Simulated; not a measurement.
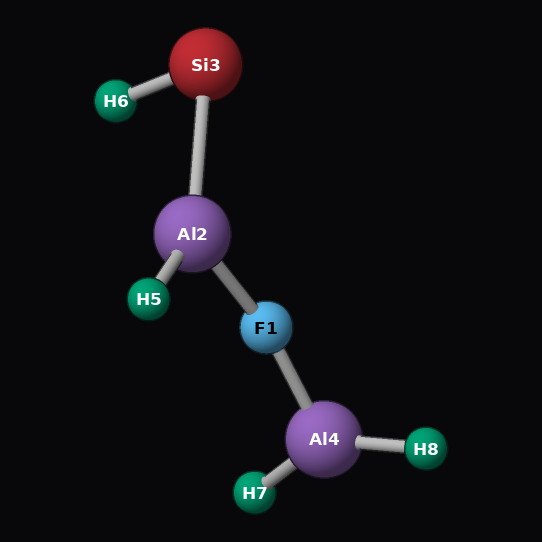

The questions are on Mulliken charges. The species has charge +1 and is a spin singlet. The computed structure is the end point of a PBE0-D4/def2-TZVP optimisation. No frequency run is at hand to confirm it as a minimum. Method: RKS PBE0-D4/def2-TZVP.

Which atom carries the highest charge (most positive or least negative)?

Answer. Al4 (0.56 e).

And the lowest?

Answer. F1 (−0.23 e).

Give the Mulliken charges atom by atom.

```csv
atom,value (e)
F1,−0.23
Al2,0.53
Si3,0.10
Al4,0.56
H5,−0.02
H6,0.05
H7,0.01
H8,0.01
```

Mulliken values depend strongly on the basis set and can even reverse the polarity of a bond.

Timing: the PBE0-D4/def2-TZVP run behind this (8 atoms in its input) took 2.2 min on 2 threads of Intel Xeon 6975P-C. The host was shared with other jobs. The program was a development build.
